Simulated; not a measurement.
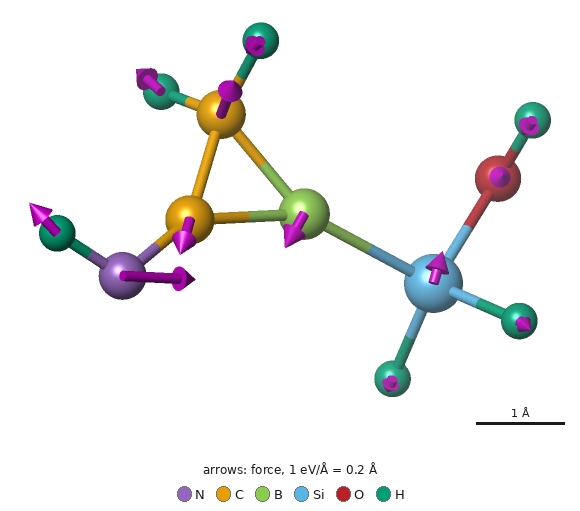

Starting geometry of C2H6BNOSi (coarse preliminary run) with the computed forces as purple arrows. Style: ball-and-stick. Shown from a free direction.

The start comes from a force field.

Computed with an electronic-structure code, RKS PBE-D4/def2-SVP.

Input file:
```yaml
crystal:
  periodic: [false, false, false]
  atoms:
    - {symbol: N, position_ang: [1.412600, -2.611400, 0.143700]}
    - {symbol: C, position_ang: [0.673300, -1.520300, 0.390000]}
    - {symbol: C, position_ang: [-0.113800, -0.668400, 1.304400]}
    - {symbol: B, position_ang: [0.044200, -0.078900, -0.066800]}
    - {symbol: Si, position_ang: [-0.457500, 1.270200, -1.387200]}
    - {symbol: O, position_ang: [-1.395000, 2.525100, -0.626900]}
    - {symbol: H, position_ang: [1.582600, -3.250900, 0.878500]}
    - {symbol: H, position_ang: [-1.024600, -1.080700, 1.599400]}
    - {symbol: H, position_ang: [0.559300, -0.133700, 2.105900]}
    - {symbol: H, position_ang: [0.786200, 1.855900, -1.878100]}
    - {symbol: H, position_ang: [-1.239200, 0.675100, -2.446700]}
    - {symbol: H, position_ang: [-0.751100, 2.962800, 0.017700]}
basis:
  gaussian: {orbitals: def2-SVP}
hamiltonian: {xc: pbe, dispersion: d4}
relax: {f_tol: 0.03, max_steps: 200}
```

Launched with:
```bash
dft run in.yaml --threads 4 --pin off --events-out ev --progress --plain --max-ram 10444MiB
```

### Is this structure relaxed? If not, where do the atoms go?

It isn't relaxed: the largest force vector, on N1, is 5.31 eV/Å. The final displacements have little in common with the starting forces (cosine between the two patterns 0.23). After 11 accepted moves (12 points after the start) the energy has fallen by 21.1 kcal/mol. The largest force component goes from 4.5 to 0.018 eV/Å. The line search rejected the trial step at point 4 of the run, counted from 0. H12 moves most after the best rigid fit: 0.56 Å. By element the largest moves are H 0.56 Å, N 0.24 Å, C 0.23 Å, O 0.20 Å, Si 0.08 Å, B 0.07 Å. Near-neighbour distances that change, for instance: C2–B4 1.638 → 1.531 Å, C3–B4 1.501 → 1.588 Å, C3–H8 1.042 → 1.111 Å, C3–H9 1.175 → 1.110 Å. Bond angles that change, for instance: Si5–O6–H12 104.3° → 113.9°, C2–N1–H7 119.0° → 109.5°, H8–C3–H9 119.2° → 111.3°. Among other motions, torsion angles change about Si5–O6 by about 25°.

Time and hardware: the run behind this (12 atoms in its input) took 17 s on 4 threads of Arm Neoverse V2. The host was shared, so the time is rough. The program was a development build.
